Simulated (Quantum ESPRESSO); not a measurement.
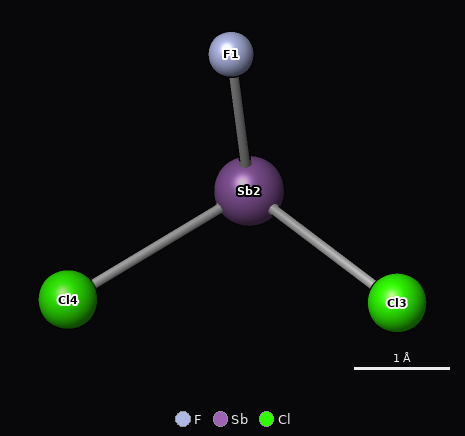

*The structure as given in the input (ball-and-stick view of the molecule without its box, seen at a tilt; atoms are numbered from 1 in the order of the input). An atom can appear more than once, as a periodic image.*

Bond lengths as drawn: Cl–Sb 2.33 Å and F–Sb 1.90 Å.

**Fields calculation of SbCl₂F**

- system: SbCl₂F (4 atoms in the cell)
- method: Kohn-Sham DFT of a periodic cell, revPBE, GBRV 1.5 PBE, no spin polarisation (Quantum ESPRESSO 7.5)

Input file:
```
&CONTROL
  calculation = 'scf'
  prefix = 'pwscf'
  outdir = './tmp'
  pseudo_dir = './pseudo'
  tprnfor = .true.
  disk_io = 'low'
/
&SYSTEM
  ibrav = 0
  celldm(1) = 8
  nat = 4
  ntyp = 3
  ecutwfc = 45
  ecutrho = 360
  nbnd = 26
  input_dft = 'revpbe'
  occupations = 'smearing'
  smearing = 'gaussian'
  degauss = 0.00073499
  assume_isolated = 'mt'
/
&ELECTRONS
  conv_thr = 8d-10
  electron_maxstep = 120
  mixing_beta = 0.5
/
ATOMIC_SPECIES
F     18.9984 f_pbe_v1.4.uspp.F.UPF
Sb   121.7600 sb_pbe_v1.4.uspp.F.UPF
Cl    35.4500 cl_pbe_v1.4.uspp.F.UPF
CELL_PARAMETERS alat
  2.8345891869387   0.0000000000000   0.0000000000000
  0.0000000000000   2.5983734213604   0.0000000000000
  0.0000000000000   0.0000000000000   2.8345891869387
ATOMIC_POSITIONS crystal
F      0.3779750000    0.4534772700    0.6199166700
Sb     0.4833333300    0.5678590900    0.5657666700
Cl     0.6241916700    0.4269318200    0.5329833300
Cl     0.4117250000    0.5768863600    0.3857500000
K_POINTS gamma
```

File pp_density.in:
```
&INPUTPP
  prefix = 'pwscf'
  outdir = './tmp'
  filplot = 'density.dat'
  plot_num = 0
/
&PLOT
  nfile = 1
  filepp(1) = 'density.dat'
  iflag = 3
  output_format = 6
  fileout = 'density.cube'
/
```

File pp_potential.in:
```
&INPUTPP
  prefix = 'pwscf'
  outdir = './tmp'
  filplot = 'potential.dat'
  plot_num = 11
/
&PLOT
  nfile = 1
  filepp(1) = 'potential.dat'
  iflag = 3
  output_format = 6
  fileout = 'potential.cube'
/
```

File pp_potential_ks.in:
```
&INPUTPP
  prefix = 'pwscf'
  outdir = './tmp'
  filplot = 'potential_ks.dat'
  plot_num = 1
/
&PLOT
  nfile = 1
  filepp(1) = 'potential_ks.dat'
  iflag = 3
  output_format = 6
  fileout = 'potential_ks.cube'
/
```

Command:
```bash
OMP_NUM_THREADS=1 pw.x -in pw.in > pw.out
OMP_NUM_THREADS=1 pp.x -in pp_density.in > pp_density.out
OMP_NUM_THREADS=1 pp.x -in pp_potential.in > pp_potential.out
OMP_NUM_THREADS=1 pp.x -in pp_potential_ks.in > pp_potential_ks.out
```

Output:
```
This program is part of the open-source Quantum ESPRESSO suite
     for quantum simulation of materials; please cite
         "P. Giannozzi et al., J. Phys.:Condens. Matter 21 395502 (2009);
         "P. Giannozzi et al., J. Phys.:Condens. Matter 29 465901 (2017);
         "P. Giannozzi et al., J. Chem. Phys. 152 154105 (2020);
          URL
     in publications or presentations arising from this work. More details at

     IMPORTANT: XC functional enforced from input :
     Exchange-correlation= REVPBE
                           (   1   4   4   4   0   0   0)
     Any further DFT definition will be discarded
     Please, verify this is what you really want

     gamma-point specific algorithms are used

     G-vector sticks info
     --------------------
     sticks:   dense  smooth     PW     G-vecs:    dense   smooth      PW
     Sum       13493    6761   1689              1233077   435953   54449

     Using Slab Decomposition

     bravais-lattice index     =            0
     lattice parameter (alat)  =       8.0000  a.u.
     unit-cell volume          =   10689.3618 (a.u.)^3
     number of atoms/cell      =            4
     number of atomic types    =            3
     number of electrons       =        36.00
     number of Kohn-Sham states=           26
     kinetic-energy cutoff     =      45.0000  Ry
     charge density cutoff     =     360.0000  Ry
     scf convergence threshold =      8.0E-10
     mixing beta               =       0.5000
     number of iterations used =            8  plain     mixing
     Exchange-correlation= REVPBE
                           (   1   4   4   4   0   0   0)
     Assuming isolated system, Martyna-Tuckerman method

     celldm(1)=   8.000000  celldm(2)=   0.000000  celldm(3)=   0.000000
     celldm(4)=   0.000000  celldm(5)=   0.000000  celldm(6)=   0.000000

     crystal axes: (cart. coord. in units of alat)
               a(1) = (   2.834589   0.000000   0.000000 )
               a(2) = (   0.000000   2.598373   0.000000 )
               a(3) = (   0.000000   0.000000   2.834589 )

     reciprocal axes: (cart. coord. in units 2 pi/alat)
               b(1) = (  0.352785  0.000000  0.000000 )
               b(2) = (  0.000000  0.384856  0.000000 )
               b(3) = (  0.000000  0.000000  0.352785 )

     PseudoPot. # 1 for F  read from file:
     f_pbe_v1.4.uspp.F.UPF
     Pseudo is Ultrasoft, Zval =  7.0
     Generated by new atomic code, or converted to UPF format
     Using radial grid of  799 points,  4 beta functions with:
                l(1) =   0
                l(2) =   0
                l(3) =   1
                l(4) =   1
     Q(r) pseudized with  8 coefficients,  rinner =    0.950   0.950   0.950

     PseudoPot. # 2 for Sb read from file:
     sb_pbe_v1.4.uspp.F.UPF
     Pseudo is Ultrasoft + core correction, Zval = 15.0
     Generated by new atomic code, or converted to UPF format
     Using radial grid of  891 points,  6 beta functions with:
                l(1) =   0
                l(2) =   0
                l(3) =   1
                l(4) =   1
                l(5) =   2
                l(6) =   2
     Q(r) pseudized with  8 coefficients,  rinner =    1.350   1.350   1.350
                                                       1.350   1.350

     PseudoPot. # 3 for Cl read from file:
     cl_pbe_v1.4.uspp.F.UPF
     Pseudo is Ultrasoft + core correction, Zval =  7.0
     Generated by new atomic code, or converted to UPF format
     Using radial grid of  909 points,  6 beta functions with:
                l(1) =   0
                l(2) =   0
                l(3) =   1
                l(4) =   1
                l(5) =   2
                l(6) =   2
     Q(r) pseudized with  8 coefficients,  rinner =    1.300   1.300   1.300
                                                       1.300   1.300

     atomic species   valence    mass     pseudopotential
     F                 7.00    18.99840     F ( 1.00)
     Sb               15.00   121.76000     Sb( 1.00)
     Cl                7.00    35.45000     Cl( 1.00)

     No symmetry found

   Cartesian axes

     site n.     atom                  positions (alat units)
         1        F      tau(   1) = (   1.0714038   1.1783033   1.7572091  )
         2        Sb     tau(   2) = (   1.3700514   1.4755100   1.6037161  )
         3        Cl     tau(   3) = (   1.7693270   1.1093283   1.5107888  )
         4        Cl     tau(   4) = (   1.1670712   1.4989662   1.0934428  )

     number of k points=     1  Gaussian smearing, width (Ry)=  0.0007
                       cart. coord. in units 2pi/alat
        k(    1) = (   0.0000000   0.0000000   0.0000000), wk =   2.0000000

     Dense  grid:   616539 G-vectors     FFT dimensions: ( 144, 125, 144)

     Smooth grid:   217977 G-vectors     FFT dimensions: ( 100,  90, 100)

     Initial potential from superposition of free atoms

     starting charge      35.0000, renormalised to      36.0000

     negative rho (up, down):  3.267E-02 0.000E+00
     Starting wfcs are   21 randomized atomic wfcs +    5 random wfcs

     Self-consistent Calculation

     iteration #  1     ecut=    45.00 Ry     beta= 0.50
     Davidson diagonalization with overlap
     ethr =  1.00E-02,  avg # of iterations = 16.0

     Threshold (ethr) on eigenvalues was too large:
     Diagonalizing with lowered threshold

     Davidson diagonalization with overlap
     ethr =  9.59E-04,  avg # of iterations =  2.0

     negative rho (up, down):  3.149E-02 0.000E+00

     total energy              =    -300.44380350 Ry
     estimated scf accuracy    <       0.34118448 Ry

     iteration #  2     ecut=    45.00 Ry     beta= 0.50
     Davidson diagonalization with overlap
     ethr =  9.48E-04,  avg # of iterations =  2.0

     negative rho (up, down):  3.081E-02 0.000E+00

     total energy              =    -300.52215116 Ry
     estimated scf accuracy    <       0.04374337 Ry

     iteration #  3     ecut=    45.00 Ry     beta= 0.50
     Davidson diagonalization with overlap
     ethr =  1.22E-04,  avg # of iterations = 13.0

     negative rho (up, down):  3.054E-02 0.000E+00

     total energy              =    -300.53089663 Ry
     estimated scf accuracy    <       0.00391086 Ry

     iteration #  4     ecut=    45.00 Ry     beta= 0.50
     Davidson diagonalization with overlap
     c_bands:  2 eigenvalues not converged
     ethr =  1.09E-05,  avg # of iterations = 20.0

     negative rho (up, down):  3.049E-02 0.000E+00

     total energy              =    -300.53223186 Ry
     estimated scf accuracy    <       0.00059649 Ry

     iteration #  5     ecut=    45.00 Ry     beta= 0.50
     Davidson diagonalization with overlap
     c_bands:  2 eigenvalues not converged
     ethr =  1.66E-06,  avg # of iterations = 20.0

     negative rho (up, down):  3.046E-02 0.000E+00

     total energy              =    -300.53242987 Ry
     estimated scf accuracy    <       0.00012819 Ry

     iteration #  6     ecut=    45.00 Ry     beta= 0.50
     Davidson diagonalization with overlap
     ethr =  3.56E-07,  avg # of iterations = 15.0

     negative rho (up, down):  3.044E-02 0.000E+00

     total energy              =    -300.53247545 Ry
     estimated scf accuracy    <       0.00001449 Ry

     iteration #  7     ecut=    45.00 Ry     beta= 0.50
     Davidson diagonalization with overlap
     ethr =  4.03E-08,  avg # of iterations =  5.0

     negative rho (up, down):  3.044E-02 0.000E+00

     total energy              =    -300.53248394 Ry
     estimated scf accuracy    <       0.00000099 Ry

     iteration #  8     ecut=    45.00 Ry     beta= 0.50
     Davidson diagonalization with overlap
     ethr =  2.75E-09,  avg # of iterations =  6.0

     negative rho (up, down):  3.043E-02 0.000E+00

     total energy              =    -300.53248561 Ry
     estimated scf accuracy    <       0.00000029 Ry

     iteration #  9     ecut=    45.00 Ry     beta= 0.50
     Davidson diagonalization with overlap
     ethr =  8.19E-10,  avg # of iterations =  3.0

     negative rho (up, down):  3.043E-02 0.000E+00

     total energy              =    -300.53248572 Ry
     estimated scf accuracy    <       0.00000002 Ry

     iteration # 10     ecut=    45.00 Ry     beta= 0.50
     Davidson diagonalization with overlap
     ethr =  4.72E-11,  avg # of iterations =  5.0

     negative rho (up, down):  3.043E-02 0.000E+00

     total energy              =    -300.53248573 Ry
     estimated scf accuracy    <          8.6E-09 Ry

     iteration # 11     ecut=    45.00 Ry     beta= 0.50
     Davidson diagonalization with overlap
     ethr =  2.38E-11,  avg # of iterations =  3.0

     negative rho (up, down):  3.043E-02 0.000E+00

     End of self-consistent calculation

          k = 0.0000 0.0000 0.0000 ( 27225 PWs)   bands (ev):

   -35.5482 -35.4172 -35.3418 -35.3137 -35.2649 -28.9160 -21.0575 -20.4872
   -14.6412 -10.9541 -10.5855 -10.1827  -9.4302  -8.8059  -8.3880  -8.0956
    -7.9282  -7.6112  -2.6483  -2.4489  -1.9391  -0.4098   0.6240   0.7148
     0.8862   0.9256

     the Fermi energy is    -3.5587 ev

!    total energy              =    -300.53248575 Ry
     estimated scf accuracy    <          4.8E-10 Ry
     smearing contrib. (-TS)   =      -0.00000000 Ry
     internal energy E=F+TS    =    -300.53248575 Ry

     The total energy is F=E-TS. E is the sum of the following terms:
     one-electron contribution =    -865.97891870 Ry
     hartree contribution      =     436.09040765 Ry
     xc contribution           =     -72.41432017 Ry
     ewald contribution        =     201.77034547 Ry

     convergence has been achieved in  11 iterations

     negative rho (up, down):  3.043E-02 0.000E+00

     Forces acting on atoms (cartesian axes, Ry/au):

     atom    1 type  1   force =    -0.02786389   -0.02653926    0.01555606
     atom    2 type  2   force =     0.01851536    0.03904486    0.00982608
     atom    3 type  3   force =     0.01849941   -0.01524410   -0.00302553
     atom    4 type  3   force =    -0.00915088    0.00273850   -0.02235661

     Total force =     0.069724     Total SCF correction =     0.000075

=------------------------------------------------------------------------------=
   JOB DONE.
=------------------------------------------------------------------------------=
```

File pp_density.out:
```
This program is part of the open-source Quantum ESPRESSO suite
     for quantum simulation of materials; please cite
         "P. Giannozzi et al., J. Phys.:Condens. Matter 21 395502 (2009);
         "P. Giannozzi et al., J. Phys.:Condens. Matter 29 465901 (2017);
         "P. Giannozzi et al., J. Chem. Phys. 152 154105 (2020);
          URL
     in publications or presentations arising from this work. More details at

     ./tmp/pwscf.save/

     IMPORTANT: XC functional enforced from input :
     Exchange-correlation= REVPBE
                           (   1   4   4   4   0   0   0)
     Any further DFT definition will be discarded
     Please, verify this is what you really want

     G-vector sticks info
     --------------------
     sticks:   dense  smooth     PW     G-vecs:    dense   smooth      PW
     Sum       13493    6761   1689              1233077   435953   54449

     Using Slab Decomposition

     negative rho (up, down):  3.043E-02 0.000E+00

     Calling punch_plot, plot_num =   0
     Writing data to file  density.dat
     Reading data from file  density.dat

     Writing data to be plotted to file density.cube
     Plot Type: 3D                     Output format: Gaussian cube

=------------------------------------------------------------------------------=
   JOB DONE.
=------------------------------------------------------------------------------=
```

File pp_potential.out:
```
This program is part of the open-source Quantum ESPRESSO suite
     for quantum simulation of materials; please cite
         "P. Giannozzi et al., J. Phys.:Condens. Matter 21 395502 (2009);
         "P. Giannozzi et al., J. Phys.:Condens. Matter 29 465901 (2017);
         "P. Giannozzi et al., J. Chem. Phys. 152 154105 (2020);
          URL
     in publications or presentations arising from this work. More details at

     ./tmp/pwscf.save/

     IMPORTANT: XC functional enforced from input :
     Exchange-correlation= REVPBE
                           (   1   4   4   4   0   0   0)
     Any further DFT definition will be discarded
     Please, verify this is what you really want

     G-vector sticks info
     --------------------
     sticks:   dense  smooth     PW     G-vecs:    dense   smooth      PW
     Sum       13493    6761   1689              1233077   435953   54449

     Using Slab Decomposition

     negative rho (up, down):  3.043E-02 0.000E+00

     Calling punch_plot, plot_num =  11
     Writing data to file  potential.dat
     Reading data from file  potential.dat

     Writing data to be plotted to file potential.cube
     Plot Type: 3D                     Output format: Gaussian cube

=------------------------------------------------------------------------------=
   JOB DONE.
=------------------------------------------------------------------------------=
```

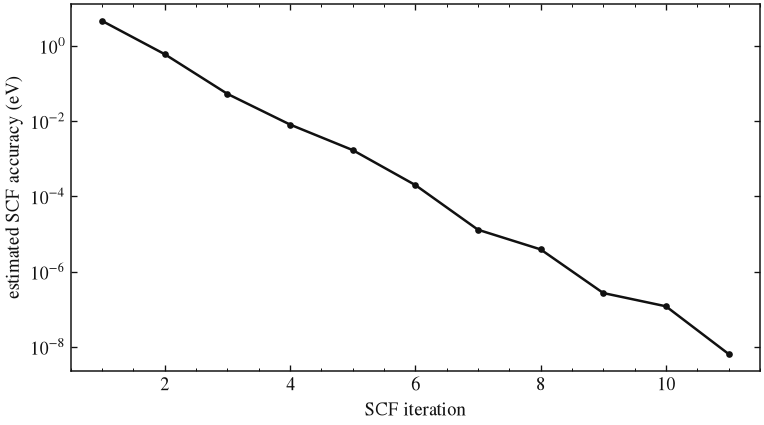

*Convergence of the self-consistent field: estimated SCF accuracy against the iteration.*

The field takes 11 iterations in all.

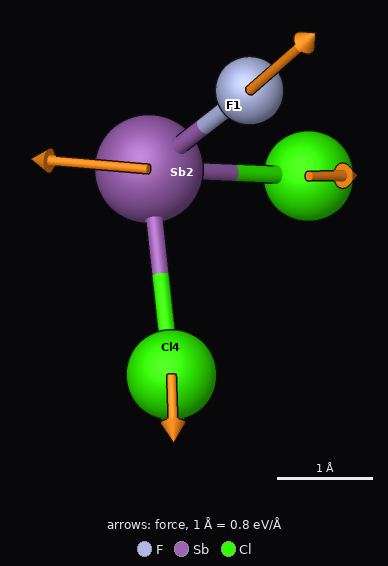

*Forces on the atoms as orange arrows (ball-and-stick view of the molecule without its box, seen at an oblique angle; atoms are numbered from 1 in the order of the input).*

The largest act on Sb2 (1.14 eV/Å); F1 (1.07 eV/Å); Cl4 (0.63 eV/Å); Cl3 (0.62 eV/Å). The geometry is not a stationary point of this energy.

Results in brief:

- outcome: converged
- electrons treated: 36
- free energy: −4088.9528 eV
- Fermi energy: −3.559 eV
- gap on the k-point mesh: 4.96 eV
- dipole moment: 2.79 Debye
- largest force (length of the vector): 1.139 eV/Å
- hardware: 1 thread of Intel Xeon @ 2.50GHz (Skylake/Cascade Lake), 12 GiB of memory available, shared host
- wall time: 4.5 min
- peak memory: 2.1 GiB

Notes:

Further notes kept with the run: potentials made for another functional. Notes on the run: negative rho. Points of doubt noted for this run: potentials made for another functional.
